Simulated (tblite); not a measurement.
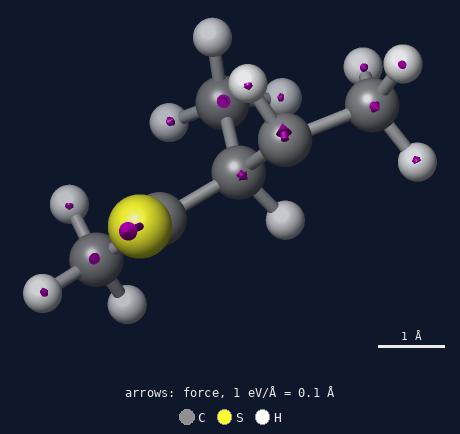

Starting geometry of C₆H₁₁S (multiplicity 2) with the computed forces as purple arrows. A ball-and-stick model, seen from a free direction.

Level of theory: tblite 0.8.0, GFN2-xTB geometry optimisation, gas phase. 

Is this structure relaxed? If not, where do the atoms go?

It isn't relaxed: the largest force vector, on the S atom, is 12.41 eV/Å. The final displacements have little in common with the starting forces (cosine between the two patterns 0.13). An H atom moves most after the best rigid fit: 1.18 Å. By element the largest moves are H 1.18 Å, C 0.70 Å, S 0.44 Å. Among the contacts that change: C–S 2.659 → 2.857 Å, C–S 1.454 → 1.628 Å, C–H 1.118 → 1.076 Å, C–C 1.469 → 1.510 Å. Among the angles between lasting bonds that change: C–C–C 106.8° → 123.4°, C–C–H 107.0° → 118.9°, C–C–H 109.2° → 117.6°. Among other motions, groups turn about C–C by about 35°. The energy falls by 178.2 kJ/mol in 113 geometry steps. Cost: 0.61 s on 1 thread of Arm Neoverse V2, on a shared host.
